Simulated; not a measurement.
## A ladder of methods for C2H9NSi (SMILES CN(C)[SiH3])

C2H9NSi: 13 atoms, total charge 0, spin state singlet. As SMILES, `CN(C)[SiH3]`. The shape is that of a PBE0-D4/def2-TZVP optimisation.

Each level gives the HOMO–LUMO gap (eV). The values are calculated.

| level | kind | program | value (eV) | CPU time |
| --- | --- | --- | --- | --- |
| SVWN5/6-31G* (spherical functions) | LDA | unnamed code | 4.83 | 2.4 s |
| BLYP/6-31G* (spherical functions) | GGA | unnamed code | 5.07 | 3.5 s |
| PBE/6-31G* (spherical functions) | GGA | unnamed code | 5.04 | 3.5 s |
| r2SCAN/6-31G* (spherical functions) | meta-GGA | unnamed code | 5.75 | 5.7 s |
| B3LYP/6-31G* (spherical functions) | global hybrid | unnamed code | 6.84 | 4.3 s |
| PBE0/6-31G* (spherical functions) | global hybrid | unnamed code | 7.26 | 4.4 s |
| B3LYP/6-31G* (Cartesian functions) | global hybrid | unnamed code | 6.82 | 4.5 s |
| wB97M-V/6-31G* (spherical functions) | range-separated hybrid | unnamed code | 11.31 | 34 s |

The values span 4.83 to 11.31 eV. Orbital gaps aren't excitation energies; they tend to grow with the share of exact exchange. Times are those of the runs behind each value, whatever else they computed, on shared processors: orders of magnitude only.

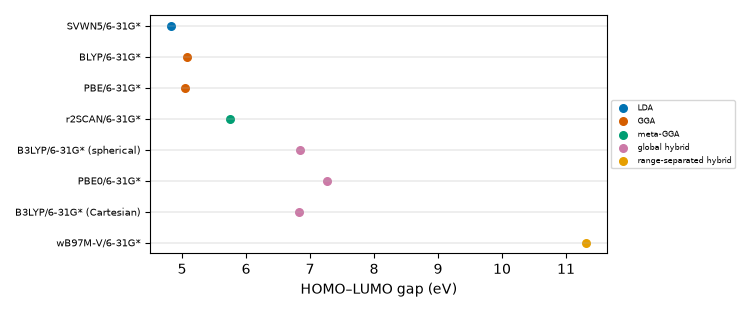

The values of the table, level by level.

Hardware used for the timed runs behind this: one thread of Intel Xeon 6975P-C (Granite Rapids). The hosts were shared, and the program was a development build.
